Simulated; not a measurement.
# (GaN)1(ZnO)3 [0001] superlattice, started as wurtzite: from the cell to its phonons, part 2 of 2

Aim: the vibrations of (GaN)1(ZnO)3 [0001] superlattice, started as wurtzite, their spectra, and whether the structure is stable.

DFT PBEsol, scalar-relativistic, plane waves, PAW.

So far. Step 4 (Tight relaxation): The largest force component left is 0.19 meV/Å and the pressure is 0.000 GPa, within the tolerances set. The cell now holds 11.87 Å³/atom. The relaxed cell has a = 3.253, c = 10.368 Å (conventional setting).

The structure was built from a prototype and need not be the compound's stable phase.

### 5. Zone-centre response

The zone centre is the only wavevector solved here; it holds the modes that light can see, as far as symmetry allows. No field response is asked, since the mesh shows no gap.

File input.yaml:

```yaml
crystal:
  lattice:
    - [3.2527648663, 0.0, 0.0]
    - [-1.6263824332, 2.8169770068, 0.0]
    - [0.0, 0.0, 10.3678114146]
  atoms:
    - { symbol: Ga, position: [0.3333333333, 0.6666666667, 0.0127574589] }
    - { symbol: "N", position: [0.3333333333, 0.6666666667, 0.1888118604] }
    - { symbol: O, position: [0.6666666667, 0.3333333333, 0.4446653111] }
    - { symbol: O, position: [0.3333333333, 0.6666666667, 0.6912118085] }
    - { symbol: O, position: [0.6666666667, 0.3333333333, 0.9383999471] }
    - { symbol: Zn, position: [0.6666666667, 0.3333333333, 0.2458755969] }
    - { symbol: Zn, position: [0.3333333333, 0.6666666667, 0.4917394284] }
    - { symbol: Zn, position: [0.6666666667, 0.3333333333, 0.7365385888] }
kpoints:
  mp_grid: { grid: [12, 12, 4] }
hamiltonian:
  xc: pbesol
scf:
  occupations: { method: methfessel_paxton, width: 0.2 }
output:
  eigenvalues: true
phonons:
  method: dfpt
```

Started as:

```bash
> dft run input.yaml --threads 4 --pin off --max-ram 14336MiB --backend cpu --events-out ev --progress --plain --runs-dir out
```

Numbers of over 12 decimals in the logs are rounded to 6 here.

The log of the run:

```text
[...]
Crystal: 8 atoms, lattice volume = 95.000 Å³
Basis set: ecut = 420 eV, 1895 PW (Γ), exchange–correlation on 48×48×144 points (8 copies of the dense FFT grid, shifted against one another)
Bands: 44, of which v1, the nominal top of the filled ones, is band 36 counted from 1 (35 counted from 0)
Symmetry: 6 space group operations
k-points: 164 of 576 (irreducible under 2 space group operations, time reversal used)
[...]
SCF iter   1: F=—  HF=-15648.150367 eV  |F-HF|=—  |Δ(HF+E_count)|=         —  Δρ=1.58e-2  dr2=2.86e-1  ethr=1.77e-3  ⟨swp⟩=5.6  Hψ=26536  notcnv=0
[...]
SCF iter  13: F=-15648.085106 eV  HF=-15648.085106 eV  |F-HF|=1.82e-12  |Δ(HF+E_count)|=  5.46e-11  S|Δr|=    0.00e0  Δρ=1.20e-7  dr2=8.34e-12  ethr=1.00e-12  ⟨swp⟩=10.0  Hψ=39127  notcnv=0
SCF 1 converged in 13 iterations: F = -15648.085106 eV  dr2 = 8.34e-12
[...]
DFPT response loops at Γ: preconditioner auto → Kerker (q_TF=auto, 2.605 Å⁻¹) (partly filled bands, converged f_vac=0.026); β = 1.00, the filter's whole step (`scf.mixing.beta` (0.50) is not read by the response loops under this deck's `scf.mixing.preconditioner`; to damp them name `kerker` or `kerker_dos`, under which they read `scf.mixing.beta`, and type it under 1.00, their step now; both keys bind the ground state too); Broyden in place of MSR1
SCF converged after 13 iterations
[...]
Free energy (F): -15648.085106 eV
[...]
Internal energy: -15648.083111 eV  (E = F + TS)
E sigma→0 (E₀):  -15648.084607 eV
Entropy (-TS):   -0.001994 eV (-0.249 meV/atom)
Fermi energy:    9.199614 eV
[...]
--- Band table (eV; the first three rows and the last of 164) ---
  k-point 0: bands = [... 32 lower, 7.5623, 7.5623, 7.8629, 9.3511, 9.3511, 10.3465, 11.4769, 13.0950, ... 4 higher]
  k-point 1: bands = [... 32 lower, 7.5634, 7.5634, 8.3583, 9.3510, 9.3510, 10.0520, 11.6269, 13.0939, ... 4 higher]
  k-point 2: bands = [... 32 lower, 7.5646, 7.5646, 8.7788, 9.3508, 9.3508, 9.6980, 11.7445, 13.0926, ... 4 higher]
  k-point 163: bands = [... 32 lower, 5.7164, 6.5237, 6.6810, 7.0606, 12.1097, 13.1186, 13.5057, 14.4634, ... 4 higher]
--- Phonons (Γ-DFPT): 16 representative perturbations + reference, on 164 of 576 k-points (Σ response iterations 66) ---
  k mesh reduced under 2 symmetry operations, with k and −k counted as one. Each operation leaves every solved perturbation unchanged. A smaller set is not used because it would not reduce the number of displacements times k-points to solve
  ASR residual: 1.089e-4 → 0.000e0 eV/Å²; symmetrization residual: 1.947e-5 eV/Å²
  ASR residual per site (eV/Å²): 8.37e-6 6.92e-5 1.20e-5 1.09e-4 4.03e-5 3.93e-5 2.17e-5 1.60e-5
  Γ frequencies (cm⁻¹): 0.00 0.00 0.00 67.84 67.84 75.92 75.92 95.66 95.66 157.41 177.16 238.25 307.63 307.63 315.84 446.85 447.75 447.75 460.68 460.68 465.16 465.16 483.34 702.13
  non-analytic LO–TO correction: not included (Born effective charges unavailable; polar crystals: no LO–TO splitting at Γ)
```

Elapsed: 7.4 min, on 4 threads of Arm Neoverse V1, shared host; peak memory 2.6 GiB; 28 min of CPU time.

In the SCF lines HF is the Harris–Foulkes energy and dr2 the Hartree energy of the density residual, in eV; the loop may stop once dr2 is under the threshold and the program's other checks hold. Hψ counts applications of the Hamiltonian.

Numbers from this step:

- sum-rule residual before enforcement: 1.09e-4 eV/Å²
- point group: 3m
- highest optical mode at the zone centre (no LO-TO term): 702.1 cm⁻¹
- lowest optical zone-centre mode: 67.84 cm⁻¹

Patterns of degenerate modes are one choice out of their space. Modes at Γ, with each element's share of the kinetic energy:

```csv
mode,frequency (cm⁻¹),symmetry,Ga %,N %,O %,Zn %
1,0.0,acoustic,21,4,15,60
2,0.0,acoustic,21,4,15,60
3,0.0,acoustic,21,4,15,60
4,67.8,E,26,3,12,58
5,67.8,E,26,3,12,58
6,75.9,E,15,3,13,68
7,75.9,E,15,3,13,68
8,95.7,E,24,5,8,63
9,95.7,E,24,5,8,63
10,157.4,A1,26,5,5,63
11,177.2,A1,3,0,8,89
12,238.2,A1,23,2,9,66
13,307.6,E,13,0,86,1
14,307.6,E,13,0,86,1
15,315.8,A1,9,0,78,12
16,446.9,A1,0,0,93,7
17,447.8,E,0,3,79,18
18,447.8,E,0,3,79,18
19,460.7,E,0,33,50,17
20,460.7,E,0,33,50,17
21,465.2,E,0,48,37,15
22,465.2,E,0,48,37,15
23,483.3,A1,7,0,90,2
24,702.1,A1,10,88,1,0
```

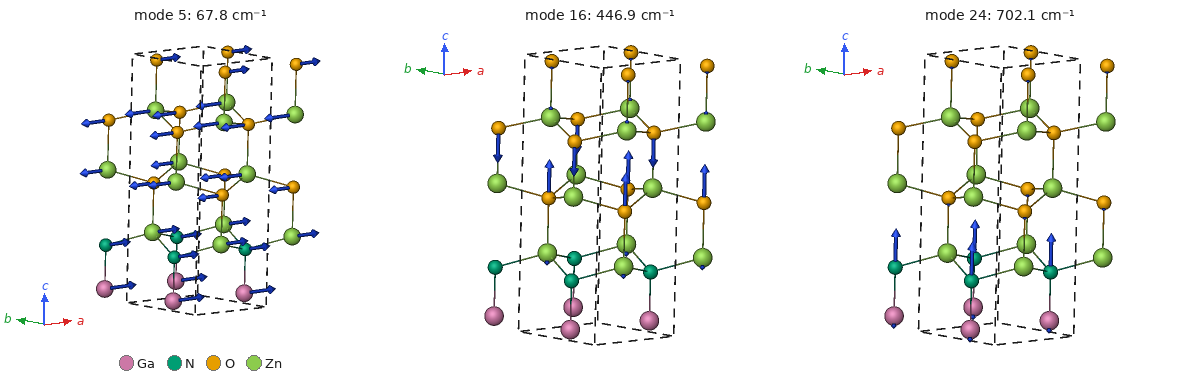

Displacement patterns of modes 5, 16 and 24 at Γ; arrows are exaggerated. 2×2×1 cells are drawn.

Before it was imposed, the acoustic sum rule was missed by 1.1e-4 eV/Å². Small misses are needed for a sound result but don't prove that mesh and cutoff are converged. The lowest optical mode is real, 67.8 cm⁻¹.

### 6. Another isotope, element Ga, natural mass 69.723 amu

An isotope changes the mass and not the force constants, so no new electronic calculation is needed; the shifts show which modes move this element.

The same force constants with the mass of Ga changed from 69.723 to 70.925 u (phonopy, no LO-TO term). Both lists are sorted by frequency; levels can cross, so a row need not hold one and the same mode. Modes under 3 cm⁻¹ are left out. Isotope shifts, by row:

```csv
q,rank,natural mass (cm⁻¹),changed mass (cm⁻¹)
0 0 0,4,67.84,67.68
0 0 0,5,67.84,67.68
0 0 0,6,75.92,75.82
0 0 0,7,75.92,75.82
0 0 0,8,95.66,95.47
0 0 0,9,95.66,95.47
0 0 0,10,157.4,157.1
0 0 0,11,177.2,177.1
0 0 0,12,238.2,237.8
0 0 0,13,307.6,307.3
0 0 0,14,307.6,307.3
0 0 0,15,315.8,315.6
0 0 0,16,446.9,446.9
0 0 0,17,447.8,447.8
0 0 0,18,447.8,447.8
0 0 0,19,460.7,460.7
0 0 0,20,460.7,460.7
0 0 0,21,465.2,465.2
0 0 0,22,465.2,465.2
0 0 0,23,483.3,483.1
0 0 0,24,702.1,701.5
```

A mode of this element alone would shift by -0.85 %. The highest zone-centre frequency without the field goes from 702.1 to 701.5 cm⁻¹ (-0.1 %). The product of the frequency ratios over all optical modes at Γ is 0.980; the product rule, (m/m′)^(3k/2) (M′/M)^(3/2) with k = 1 such atoms and M the mass of the cell, gives 0.980.

### 7. Isotope substitution, element N, natural mass 14.007 amu

The same for N, from 14.01 to 15.00 u.

The same force constants with the mass of N changed from 14.007 to 15.000 u (phonopy, no LO-TO term). Both lists are sorted by frequency; levels can cross, so a row need not hold one and the same mode. Modes under 3 cm⁻¹ are left out. Isotope shifts, by row:

```csv
q,rank,natural mass (cm⁻¹),changed mass (cm⁻¹)
0 0 0,4,67.84,67.76
0 0 0,5,67.84,67.76
0 0 0,6,75.92,75.84
0 0 0,7,75.92,75.84
0 0 0,8,95.66,95.48
0 0 0,9,95.66,95.48
0 0 0,10,157.4,157.1
0 0 0,11,177.2,177.2
0 0 0,12,238.2,238.1
0 0 0,13,307.6,307.6
0 0 0,14,307.6,307.6
0 0 0,15,315.8,315.8
0 0 0,16,446.9,446.1
0 0 0,17,447.8,446.1
0 0 0,18,447.8,446.9
0 0 0,19,460.7,451.5
0 0 0,20,460.7,451.5
0 0 0,21,465.2,462.9
0 0 0,22,465.2,462.9
0 0 0,23,483.3,483.3
0 0 0,24,702.1,681.4
```

A mode of this element alone would shift by -3.37 %. The highest zone-centre frequency without the field goes from 702.1 to 681.4 cm⁻¹ (-2.9 %). The product of the frequency ratios over all optical modes at Γ is 0.906; the product rule, (m/m′)^(3k/2) (M′/M)^(3/2) with k = 1 such atoms and M the mass of the cell, gives 0.906.

### 8. Isotope substitution, element O, natural mass 15.999 amu

The same for O, from 16.00 to 18.00 u.

A mode of this element alone would shift by -5.72 %. The highest zone-centre frequency without the field goes from 702.1 to 701.6 cm⁻¹ (-0.1 %). The product of the frequency ratios over all optical modes at Γ is 0.605; the product rule, (m/m′)^(3k/2) (M′/M)^(3/2) with k = 3 such atoms and M the mass of the cell, gives 0.605.

### 9. Another isotope, element Zn, natural mass 65.38 amu

The same for Zn, from 65.38 to 67.92 u.

A mode of this element alone would shift by -1.89 %. The highest zone-centre frequency without the field goes from 702.1 to 702.1 cm⁻¹ (-0.0 %). The product of the frequency ratios over all optical modes at Γ is 0.871; the product rule, (m/m′)^(3k/2) (M′/M)^(3/2) with k = 3 such atoms and M the mass of the cell, gives 0.872.

### 10. Summary of results

* space group after relaxation (within 0.01 Å): P3m1
* volume per atom: 11.9 Å³
* electronic character: no gap on this mesh
* highest optical mode at the zone centre (no LO-TO term): 702 cm⁻¹
* lowest optical zone-centre mode: 67.8 cm⁻¹
* imaginary modes at Γ (the only wavevector solved): none

In words: The structure is stable against zone-centre distortions, since no mode there is imaginary; other wavevectors were not solved, so zone-boundary instabilities are untested. The optical modes at Γ span 68 to 702 cm⁻¹. No dispersion was computed. The highest mode in this list at Γ, 702.1 cm⁻¹, is mostly motion of N (88 % of the kinetic energy). With no gap, or one that is small against the smearing, the frequencies hang on the k mesh and the smearing, most of all near Kohn anomalies. A semilocal functional can close a gap that the real compound would have, so the metallic treatment may be an artefact of the level. The starting cell was built on a prototype and not taken from a measurement, so the phase need not exist. These are harmonic frequencies at zero temperature: anharmonic shifts, linewidths and thermal expansion are left out.

[Logs are printed without paths, hosts, clocks, repeated set-up lines and the standing remarks that a program may print on its own settings, such as how far it seeks lower states.]

[Hosts, paths, dates, database ids (printed as entryN), source tags and the programs' standing remarks are cut or masked in the printed files.]
